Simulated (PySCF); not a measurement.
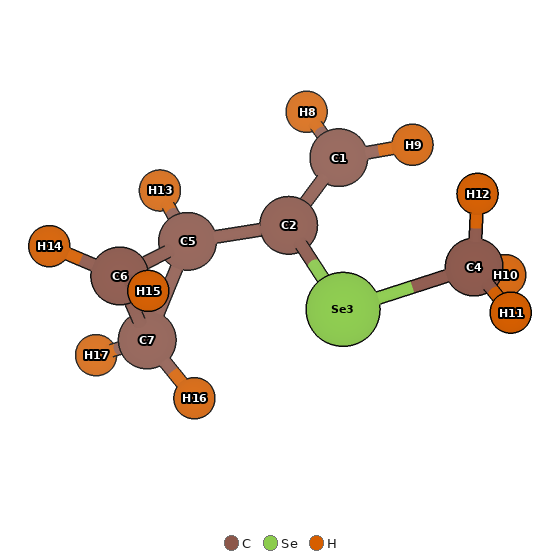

Structure of C₆H₁₀Se, SMILES C=C([Se]C)C1CC1.

Kohn-Sham orbital energies near the frontier, CAM-B3LYP/def2-SVPD in PySCF, at a GFN2-xTB geometry (no frequency check), isolated molecule; empty levels in grey, levels within 0.03 eV side by side.

### Where do the frontier orbitals lie?

HOMO at −7.16 eV, LUMO at 0.93 eV, 8.09 eV apart.

### How far below the HOMO does the next level lie?

1.68 eV.

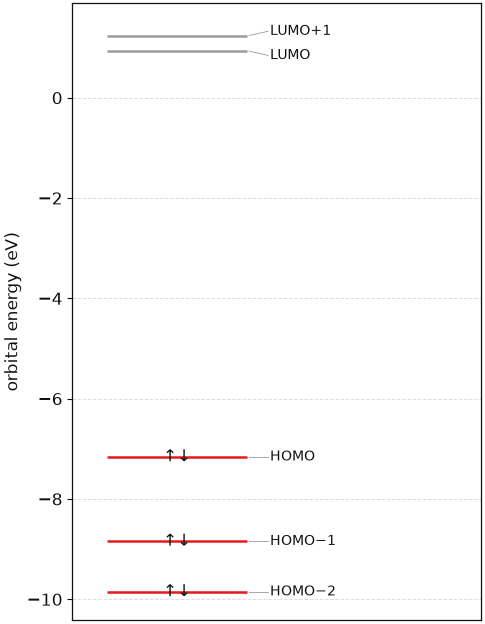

Known limits of this run: the tight-binding geometry is rougher than a DFT one and adds to the error; spin-orbit coupling is left out, and with Se it can shift these levels and split any degenerate set; one conformer of a flexible molecule; empty levels above zero depend strongly on the basis.

The TDDFT CAM-B3LYP/def2-SVPD run behind this (17 atoms in its input) took 3.1 min of wall time on one thread of Intel Xeon at 2.5 GHz, with a peak memory of 1.1 GiB. The host was shared, so the time is rough.
